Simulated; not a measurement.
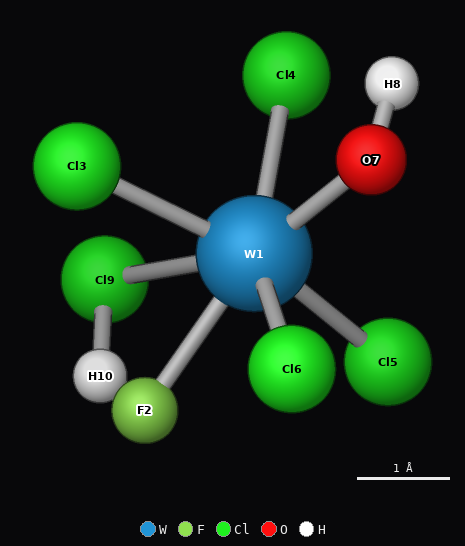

**Figure 1.** The input geometry (ball-and-stick view, seen at a tilt; atoms are numbered from 1 in the order of the input). Sticks mark near contacts. Bond lengths as drawn: Cl–H 1.44 Å, Cl–W 2.30 to 2.84 Å, F–W 2.10 Å, H–O 0.99 Å and O–W 1.91 Å.

**WH₂Cl₅OF: molecular dynamics (part 1 of 4)**

- system: WH₂Cl₅OF
- method: RKS PBE/def2-SVP

It belongs to a series of runs on one base structure; here: dynamics from the highest image of the converged band. Figures and captions count atoms from 1; the log counts them from 0 in places.

## Input
```yaml
crystal:
  periodic: [false, false, false]
  atoms:
    - { symbol: W, position_ang: [0.246999, 0.1453, -0.070954] }
    - { symbol: F, position_ang: [0.480244, -0.418457, 1.934699] }
    - { symbol: Cl, position_ang: [2.535021, -0.121112, -0.147207] }
    - { symbol: Cl, position_ang: [0.474651, 2.224421, -1.257012] }
    - { symbol: Cl, position_ang: [-1.855936, 0.788062, 0.618433] }
    - { symbol: Cl, position_ang: [-0.208083, -2.136349, -0.003159] }
    - { symbol: O, position_ang: [-0.171451, -0.318339, -1.877959] }
    - { symbol: H, position_ang: [-0.111989, 0.476036, -2.462462] }
    - { symbol: Cl, position_ang: [0.983805, 2.123282, 1.826043] }
    - { symbol: H, position_ang: [0.79654, 0.781855, 2.310276] }
basis:
  gaussian: { orbitals: def2-SVP }
hamiltonian:
  xc: pbe
md:
  timestep: 0.5
  n_steps: 200
  ensemble: nve
  temperature: 300.0
  initial_velocities: maxwell_boltzmann
  seed: 4896
```

Machine: 4 threads of Arm Neoverse V2, 24 GiB of memory available, shared host.

Command:
```bash
dft run input.yaml --threads 4 --pin off --max-ram 5120MiB --backend cpu --events-out ev --progress --plain --runs-dir out
```

## Output
```
Engine: dft, aarch64-unknown-linux-gnu
Functional definition: PBE
  parameter kappa = 0.804
  parameter beta = 0.06672455060314922
  exchange = pbe_x(kappa = kappa, mu = beta*pi^2/3)
  correlation = pbe_c(beta = beta)
1689 factors; their error is unknown
mean field evaluation 1: about -69177.9580 eV, gradient 7.6e1 eV
mean field evaluation 2: about -68887.4859 eV, gradient 3.1e2 eV
mean field evaluation 4: about -69181.2305 eV, gradient 6.0e1 eV
mean field evaluation 8: about -69189.5105 eV, gradient 2.1e0 eV
mean field evaluation 16: about -69189.4181 eV, gradient 1.6e-2 eV
mean field -69189.41810373 eV, -2542.6642170400 hartree, gradient 6.6e-5 eV, S^2 0.000000; 0 other end points of the search recorded, 0 dependent functions left out
the calculation of the forces begins
reference -69189.41817591 eV, -2542.6642196927 hartree; 59, 59 occupied and 101, 101 virtual orbitals, 1689 factors
md step     0: t =     0.00 fs  T =   300.0 K  F+E_penalty+E_count = -69189.41810373 eV  E_kin = 0.310224 eV  conserved = -69189.10787973 eV  (35 SCF iters)
these checks for a lower state are left out or cut short: starts, cluster_reference, orbital_swaps, neighbouring_geometries, increment
1689 factors; their error is unknown
mean field -69189.41606129 eV, -2542.6641419819 hartree, gradient 1.3e-5 eV, S^2 0.000000; 0 other end points of the search recorded, 0 dependent functions left out
the calculation of the forces begins
reference -69189.41613348 eV, -2542.6641446349 hartree; 59, 59 occupied and 101, 101 virtual orbitals, 1689 factors
md step     1: t =     0.50 fs  T =   298.1 K  F+E_penalty+E_count = -69189.41606129 eV  E_kin = 0.308225 eV  conserved = -69189.10783606 eV  (35 SCF iters)
[... from here on the SCF iterations and repeated set-up lines of each step are left out, up to the last step ...]
md step     2: t =     1.00 fs  T =   293.4 K  F+E_penalty+E_count = -69189.41115786 eV  E_kin = 0.303408 eV  conserved = -69189.10774985 eV  (35 SCF iters)
md step     3: t =     1.50 fs  T =   287.3 K  F+E_penalty+E_count = -69189.40471585 eV  E_kin = 0.297060 eV  conserved = -69189.10765599 eV  (34 SCF iters)
md step     4: t =     2.00 fs  T =   281.0 K  F+E_penalty+E_count = -69189.39820341 eV  E_kin = 0.290618 eV  conserved = -69189.10758528 eV  (35 SCF iters)
md step     5: t =     2.50 fs  T =   275.8 K  F+E_penalty+E_count = -69189.39273975 eV  E_kin = 0.285182 eV  conserved = -69189.10755757 eV  (35 SCF iters)
md step     6: t =     3.00 fs  T =   271.9 K  F+E_penalty+E_count = -69189.38877357 eV  E_kin = 0.281195 eV  conserved = -69189.10757846 eV  (35 SCF iters)
md step     7: t =     3.50 fs  T =   269.2 K  F+E_penalty+E_count = -69189.38598433 eV  E_kin = 0.278344 eV  conserved = -69189.10764021 eV  (36 SCF iters)
md step     8: t =     4.00 fs  T =   266.6 K  F+E_penalty+E_count = -69189.38341181 eV  E_kin = 0.275690 eV  conserved = -69189.10772149 eV  (36 SCF iters)
md step     9: t =     4.50 fs  T =   263.0 K  F+E_penalty+E_count = -69189.37980444 eV  E_kin = 0.272013 eV  conserved = -69189.10779094 eV  (36 SCF iters)
md step    10: t =     5.00 fs  T =   257.5 K  F+E_penalty+E_count = -69189.37412558 eV  E_kin = 0.266312 eV  conserved = -69189.10781360 eV  (36 SCF iters)
md step    11: t =     5.50 fs  T =   249.8 K  F+E_penalty+E_count = -69189.36608373 eV  E_kin = 0.258315 eV  conserved = -69189.10776843 eV  (36 SCF iters)
md step    12: t =     6.00 fs  T =   240.6 K  F+E_penalty+E_count = -69189.35644211 eV  E_kin = 0.248779 eV  conserved = -69189.10766342 eV  (36 SCF iters)
md step    13: t =     6.50 fs  T =   231.4 K  F+E_penalty+E_count = -69189.34686776 eV  E_kin = 0.239326 eV  conserved = -69189.10754191 eV  (36 SCF iters)
md step    14: t =     7.00 fs  T =   224.1 K  F+E_penalty+E_count = -69189.33925215 eV  E_kin = 0.231787 eV  conserved = -69189.10746484 eV  (36 SCF iters)
md step    15: t =     7.50 fs  T =   219.8 K  F+E_penalty+E_count = -69189.33478561 eV  E_kin = 0.227312 eV  conserved = -69189.10747391 eV  (36 SCF iters)
md step    16: t =     8.00 fs  T =   218.3 K  F+E_penalty+E_count = -69189.33332913 eV  E_kin = 0.225766 eV  conserved = -69189.10756313 eV  (36 SCF iters)
md step    17: t =     8.50 fs  T =   218.4 K  F+E_penalty+E_count = -69189.33350259 eV  E_kin = 0.225819 eV  conserved = -69189.10768351 eV  (36 SCF iters)
md step    18: t =     9.00 fs  T =   218.2 K  F+E_penalty+E_count = -69189.33342876 eV  E_kin = 0.225654 eV  conserved = -69189.10777492 eV  (36 SCF iters)
md step    19: t =     9.50 fs  T =   216.5 K  F+E_penalty+E_count = -69189.33165139 eV  E_kin = 0.223851 eV  conserved = -69189.10780069 eV  (37 SCF iters)
md step    20: t =    10.00 fs  T =   212.7 K  F+E_penalty+E_count = -69189.32771371 eV  E_kin = 0.219953 eV  conserved = -69189.10776026 eV  (36 SCF iters)
md step    21: t =    10.50 fs  T =   207.4 K  F+E_penalty+E_count = -69189.32219307 eV  E_kin = 0.214514 eV  conserved = -69189.10767930 eV  (36 SCF iters)
md step    22: t =    11.00 fs  T =   201.8 K  F+E_penalty+E_count = -69189.31631678 eV  E_kin = 0.208723 eV  conserved = -69189.10759385 eV  (36 SCF iters)
md step    23: t =    11.50 fs  T =   197.2 K  F+E_penalty+E_count = -69189.31141112 eV  E_kin = 0.203877 eV  conserved = -69189.10753410 eV  (36 SCF iters)
md step    24: t =    12.00 fs  T =   194.3 K  F+E_penalty+E_count = -69189.30841202 eV  E_kin = 0.200893 eV  conserved = -69189.10751929 eV  (35 SCF iters)
md step    25: t =    12.50 fs  T =   193.4 K  F+E_penalty+E_count = -69189.30755310 eV  E_kin = 0.199999 eV  conserved = -69189.10755433 eV  (35 SCF iters)
md step    26: t =    13.00 fs  T =   194.0 K  F+E_penalty+E_count = -69189.30828363 eV  E_kin = 0.200654 eV  conserved = -69189.10762935 eV  (36 SCF iters)
md step    27: t =    13.50 fs  T =   195.1 K  F+E_penalty+E_count = -69189.30942794 eV  E_kin = 0.201707 eV  conserved = -69189.10772136 eV  (36 SCF iters)
md step    28: t =    14.00 fs  T =   195.1 K  F+E_penalty+E_count = -69189.30956750 eV  E_kin = 0.201772 eV  conserved = -69189.10779572 eV  (36 SCF iters)
md step    29: t =    14.50 fs  T =   193.2 K  F+E_penalty+E_count = -69189.30758595 eV  E_kin = 0.199769 eV  conserved = -69189.10781667 eV  (36 SCF iters)
md step    30: t =    15.00 fs  T =   189.0 K  F+E_penalty+E_count = -69189.30321352 eV  E_kin = 0.195449 eV  conserved = -69189.10776468 eV  (36 SCF iters)
md step    31: t =    15.50 fs  T =   183.4 K  F+E_penalty+E_count = -69189.29731089 eV  E_kin = 0.189658 eV  conserved = -69189.10765262 eV  (36 SCF iters)
md step    32: t =    16.00 fs  T =   178.0 K  F+E_penalty+E_count = -69189.29164368 eV  E_kin = 0.184114 eV  conserved = -69189.10752999 eV  (36 SCF iters)
md step    33: t =    16.50 fs  T =   174.7 K  F+E_penalty+E_count = -69189.28811166 eV  E_kin = 0.180651 eV  conserved = -69189.10746090 eV  (36 SCF iters)
md step    34: t =    17.00 fs  T =   174.4 K  F+E_penalty+E_count = -69189.28777787 eV  E_kin = 0.180294 eV  conserved = -69189.10748404 eV  (36 SCF iters)
md step    35: t =    17.50 fs  T =   176.7 K  F+E_penalty+E_count = -69189.29028652 eV  E_kin = 0.182700 eV  conserved = -69189.10758645 eV  (36 SCF iters)
md step    36: t =    18.00 fs  T =   180.2 K  F+E_penalty+E_count = -69189.29406148 eV  E_kin = 0.186349 eV  conserved = -69189.10771200 eV  (36 SCF iters)
md step    37: t =    18.50 fs  T =   183.1 K  F+E_penalty+E_count = -69189.29715045 eV  E_kin = 0.189351 eV  conserved = -69189.10779955 eV  (35 SCF iters)
md step    38: t =    19.00 fs  T =   184.1 K  F+E_penalty+E_count = -69189.29816166 eV  E_kin = 0.190345 eV  conserved = -69189.10781664 eV  (35 SCF iters)
md step    39: t =    19.50 fs  T =   182.8 K  F+E_penalty+E_count = -69189.29678264 eV  E_kin = 0.189014 eV  conserved = -69189.10776829 eV  (35 SCF iters)
md step    40: t =    20.00 fs  T =   179.9 K  F+E_penalty+E_count = -69189.29372621 eV  E_kin = 0.186041 eV  conserved = -69189.10768512 eV  (36 SCF iters)
md step    41: t =    20.50 fs  T =   176.6 K  F+E_penalty+E_count = -69189.29027203 eV  E_kin = 0.182668 eV  conserved = -69189.10760427 eV  (35 SCF iters)
md step    42: t =    21.00 fs  T =   174.2 K  F+E_penalty+E_count = -69189.28768492 eV  E_kin = 0.180129 eV  conserved = -69189.10755578 eV  (35 SCF iters)
md step    43: t =    21.50 fs  T =   173.3 K  F+E_penalty+E_count = -69189.28672916 eV  E_kin = 0.179173 eV  conserved = -69189.10755642 eV  (36 SCF iters)
md step    44: t =    22.00 fs  T =   173.9 K  F+E_penalty+E_count = -69189.28739334 eV  E_kin = 0.179786 eV  conserved = -69189.10760769 eV  (36 SCF iters)
md step    45: t =    22.50 fs  T =   175.2 K  F+E_penalty+E_count = -69189.28886753 eV  E_kin = 0.181172 eV  conserved = -69189.10769535 eV  (36 SCF iters)
md step    46: t =    23.00 fs  T =   176.0 K  F+E_penalty+E_count = -69189.28977865 eV  E_kin = 0.181988 eV  conserved = -69189.10779062 eV  (36 SCF iters)
md step    47: t =    23.50 fs  T =   174.8 K  F+E_penalty+E_count = -69189.28865498 eV  E_kin = 0.180800 eV  conserved = -69189.10785524 eV  (36 SCF iters)
md step    48: t =    24.00 fs  T =   170.8 K  F+E_penalty+E_count = -69189.28452460 eV  E_kin = 0.176671 eV  conserved = -69189.10785383 eV  (36 SCF iters)
md step    49: t =    24.50 fs  T =   164.1 K  F+E_penalty+E_count = -69189.27744672 eV  E_kin = 0.169672 eV  conserved = -69189.10777504 eV  (35 SCF iters)
md step    50: t =    25.00 fs  T =   155.7 K  F+E_penalty+E_count = -69189.26867886 eV  E_kin = 0.161036 eV  conserved = -69189.10764332 eV  (36 SCF iters)
md step    51: t =    25.50 fs  T =   147.7 K  F+E_penalty+E_count = -69189.26026989 eV  E_kin = 0.152751 eV  conserved = -69189.10751840 eV  (36 SCF iters)
md step    52: t =    26.00 fs  T =   141.8 K  F+E_penalty+E_count = -69189.25414311 eV  E_kin = 0.146680 eV  conserved = -69189.10746319 eV  (35 SCF iters)
md step    53: t =    26.50 fs  T =   138.9 K  F+E_penalty+E_count = -69189.25114563 eV  E_kin = 0.143642 eV  conserved = -69189.10750331 eV  (35 SCF iters)
md step    54: t =    27.00 fs  T =   138.3 K  F+E_penalty+E_count = -69189.25066665 eV  E_kin = 0.143058 eV  conserved = -69189.10760879 eV  (36 SCF iters)
md step    55: t =    27.50 fs  T =   138.6 K  F+E_penalty+E_count = -69189.25108436 eV  E_kin = 0.143368 eV  conserved = -69189.10771650 eV  (35 SCF iters)
md step    56: t =    28.00 fs  T =   138.2 K  F+E_penalty+E_count = -69189.25072067 eV  E_kin = 0.142950 eV  conserved = -69189.10777115 eV  (35 SCF iters)
md step    57: t =    28.50 fs  T =   136.3 K  F+E_penalty+E_count = -69189.24869319 eV  E_kin = 0.140940 eV  conserved = -69189.10775361 eV  (34 SCF iters)
md step    58: t =    29.00 fs  T =   133.0 K  F+E_penalty+E_count = -69189.24523426 eV  E_kin = 0.137553 eV  conserved = -69189.10768080 eV  (34 SCF iters)
md step    59: t =    29.50 fs  T =   129.5 K  F+E_penalty+E_count = -69189.24145153 eV  E_kin = 0.133863 eV  conserved = -69189.10758898 eV  (35 SCF iters)
md step    60: t =    30.00 fs  T =   126.9 K  F+E_penalty+E_count = -69189.23877474 eV  E_kin = 0.131259 eV  conserved = -69189.10751535 eV  (35 SCF iters)
md step    61: t =    30.50 fs  T =   126.6 K  F+E_penalty+E_count = -69189.23837400 eV  E_kin = 0.130889 eV  conserved = -69189.10748539 eV  (38 SCF iters)
md step    62: t =    31.00 fs  T =   128.8 K  F+E_penalty+E_count = -69189.24074402 eV  E_kin = 0.133235 eV  conserved = -69189.10750898 eV  (35 SCF iters)
md step    63: t =    31.50 fs  T =   133.4 K  F+E_penalty+E_count = -69189.24553757 eV  E_kin = 0.137958 eV  conserved = -69189.10758001 eV  (34 SCF iters)
md step    64: t =    32.00 fs  T =   139.2 K  F+E_penalty+E_count = -69189.25166636 eV  E_kin = 0.143990 eV  conserved = -69189.10767606 eV  (34 SCF iters)
md step    65: t =    32.50 fs  T =   145.0 K  F+E_penalty+E_count = -69189.25765676 eV  E_kin = 0.149894 eV  conserved = -69189.10776312 eV  (34 SCF iters)
md step    66: t =    33.00 fs  T =   149.3 K  F+E_penalty+E_count = -69189.26219367 eV  E_kin = 0.154391 eV  conserved = -69189.10780283 eV  (34 SCF iters)
md step    67: t =    33.50 fs  T =   151.8 K  F+E_penalty+E_count = -69189.26471405 eV  E_kin = 0.156945 eV  conserved = -69189.10776863 eV  (34 SCF iters)
md step    68: t =    34.00 fs  T =   152.9 K  F+E_penalty+E_count = -69189.26580272 eV  E_kin = 0.158139 eV  conserved = -69189.10766386 eV  (34 SCF iters)
md step    69: t =    34.50 fs  T =   154.3 K  F+E_penalty+E_count = -69189.26711419 eV  E_kin = 0.159583 eV  conserved = -69189.10753153 eV  (35 SCF iters)
md step    70: t =    35.00 fs  T =   157.9 K  F+E_penalty+E_count = -69189.27069719 eV  E_kin = 0.163258 eV  conserved = -69189.10743937 eV  (34 SCF iters)
md step    71: t =    35.50 fs  T =   164.9 K  F+E_penalty+E_count = -69189.27796348 eV  E_kin = 0.170522 eV  conserved = -69189.10744135 eV  (35 SCF iters)
md step    72: t =    36.00 fs  T =   175.4 K  F+E_penalty+E_count = -69189.28887669 eV  E_kin = 0.181335 eV  conserved = -69189.10754159 eV  (35 SCF iters)
md step    73: t =    36.50 fs  T =   187.8 K  F+E_penalty+E_count = -69189.30189212 eV  E_kin = 0.194201 eV  conserved = -69189.10769073 eV  (34 SCF iters)
md step    74: t =    37.00 fs  T =   200.1 K  F+E_penalty+E_count = -69189.31469549 eV  E_kin = 0.206876 eV  conserved = -69189.10781945 eV  (34 SCF iters)
md step    75: t =    37.50 fs  T =   210.2 K  F+E_penalty+E_count = -69189.32525689 eV  E_kin = 0.217378 eV  conserved = -69189.10787869 eV  (35 SCF iters)
md step    76: t =    38.00 fs  T =   217.3 K  F+E_penalty+E_count = -69189.33259664 eV  E_kin = 0.224737 eV  conserved = -69189.10785924 eV  (35 SCF iters)
md step    77: t =    38.50 fs  T =   221.6 K  F+E_penalty+E_count = -69189.33695617 eV  E_kin = 0.229172 eV  conserved = -69189.10778455 eV  (34 SCF iters)
md step    78: t =    39.00 fs  T =   224.1 K  F+E_penalty+E_count = -69189.33945576 eV  E_kin = 0.231763 eV  conserved = -69189.10769272 eV  (35 SCF iters)
md step    79: t =    39.50 fs  T =   226.2 K  F+E_penalty+E_count = -69189.34151163 eV  E_kin = 0.233893 eV  conserved = -69189.10761878 eV  (36 SCF iters)
md step    80: t =    40.00 fs  T =   228.9 K  F+E_penalty+E_count = -69189.34427667 eV  E_kin = 0.236690 eV  conserved = -69189.10758664 eV  (36 SCF iters)
md step    81: t =    40.50 fs  T =   232.7 K  F+E_penalty+E_count = -69189.34825662 eV  E_kin = 0.240652 eV  conserved = -69189.10760438 eV  (36 SCF iters)
md step    82: t =    41.00 fs  T =   237.4 K  F+E_penalty+E_count = -69189.35317122 eV  E_kin = 0.245506 eV  conserved = -69189.10766526 eV  (36 SCF iters)
md step    83: t =    41.50 fs  T =   242.1 K  F+E_penalty+E_count = -69189.35806932 eV  E_kin = 0.250322 eV  conserved = -69189.10774730 eV  (37 SCF iters)
md step    84: t =    42.00 fs  T =   245.5 K  F+E_penalty+E_count = -69189.36168547 eV  E_kin = 0.253868 eV  conserved = -69189.10781730 eV  (36 SCF iters)
md step    85: t =    42.50 fs  T =   246.7 K  F+E_penalty+E_count = -69189.36296990 eV  E_kin = 0.255131 eV  conserved = -69189.10783909 eV  (35 SCF iters)
md step    86: t =    43.00 fs  T =   245.5 K  F+E_penalty+E_count = -69189.36164212 eV  E_kin = 0.253852 eV  conserved = -69189.10779054 eV  (35 SCF iters)
md step    87: t =    43.50 fs  T =   242.6 K  F+E_penalty+E_count = -69189.35851514 eV  E_kin = 0.250835 eV  conserved = -69189.10768013 eV  (35 SCF iters)
md step    88: t =    44.00 fs  T =   239.6 K  F+E_penalty+E_count = -69189.35533727 eV  E_kin = 0.247784 eV  conserved = -69189.10755278 eV  (35 SCF iters)
md step    89: t =    44.50 fs  T =   238.5 K  F+E_penalty+E_count = -69189.35408750 eV  E_kin = 0.246616 eV  conserved = -69189.10747124 eV  (35 SCF iters)
md step    90: t =    45.00 fs  T =   240.4 K  F+E_penalty+E_count = -69189.35602219 eV  E_kin = 0.248544 eV  conserved = -69189.10747823 eV  (35 SCF iters)
md step    91: t =    45.50 fs  T =   245.1 K  F+E_penalty+E_count = -69189.36103444 eV  E_kin = 0.253467 eV  conserved = -69189.10756721 eV  (35 SCF iters)
md step    92: t =    46.00 fs  T =   251.5 K  F+E_penalty+E_count = -69189.36774935 eV  E_kin = 0.260061 eV  conserved = -69189.10768805 eV  (35 SCF iters)
md step    93: t =    46.50 fs  T =   257.7 K  F+E_penalty+E_count = -69189.37427818 eV  E_kin = 0.266497 eV  conserved = -69189.10778133 eV  (35 SCF iters)
md step    94: t =    47.00 fs  T =   262.4 K  F+E_penalty+E_count = -69189.37912831 eV  E_kin = 0.271315 eV  conserved = -69189.10781308 eV  (35 SCF iters)
md step    95: t =    47.50 fs  T =   264.9 K  F+E_penalty+E_count = -69189.38175188 eV  E_kin = 0.273968 eV  conserved = -69189.10778434 eV  (34 SCF iters)
md step    96: t =    48.00 fs  T =   265.8 K  F+E_penalty+E_count = -69189.38255245 eV  E_kin = 0.274830 eV  conserved = -69189.10772265 eV  (35 SCF iters)
md step    97: t =    48.50 fs  T =   265.8 K  F+E_penalty+E_count = -69189.38248610 eV  E_kin = 0.274825 eV  conserved = -69189.10766124 eV  (35 SCF iters)
md step    98: t =    49.00 fs  T =   265.9 K  F+E_penalty+E_count = -69189.38254155 eV  E_kin = 0.274915 eV  conserved = -69189.10762703 eV  (35 SCF iters)
md step    99: t =    49.50 fs  T =   266.6 K  F+E_penalty+E_count = -69189.38331855 eV  E_kin = 0.275687 eV  conserved = -69189.10763163 eV  (35 SCF iters)
md step   100: t =    50.00 fs  T =   268.0 K  F+E_penalty+E_count = -69189.38483144 eV  E_kin = 0.277160 eV  conserved = -69189.10767094 eV  (35 SCF iters)
md step   101: t =    50.50 fs  T =   269.6 K  F+E_penalty+E_count = -69189.38656155 eV  E_kin = 0.278834 eV  conserved = -69189.10772732 eV  (35 SCF iters)
md step   102: t =    51.00 fs  T =   270.7 K  F+E_penalty+E_count = -69189.38772688 eV  E_kin = 0.279952 eV  conserved = -69189.10777468 eV  (35 SCF iters)
md step   103: t =    51.50 fs  T =   270.7 K  F+E_penalty+E_count = -69189.38768735 eV  E_kin = 0.279901 eV  conserved = -69189.10778605 eV  (35 SCF iters)
md step   104: t =    52.00 fs  T =   269.4 K  F+E_penalty+E_count = -69189.38635706 eV  E_kin = 0.278613 eV  conserved = -69189.10774429 eV  (34 SCF iters)
md step   105: t =    52.50 fs  T =   267.7 K  F+E_penalty+E_count = -69189.38445463 eV  E_kin = 0.276800 eV  conserved = -69189.10765441 eV  (38 SCF iters)
```

Run time: the PBE/def2-SVP dynamics run behind this (10 atoms in its input) took 9.7 min on 4 threads of Arm Neoverse V2. The machine was shared, so the time is rough. The program was a development build.
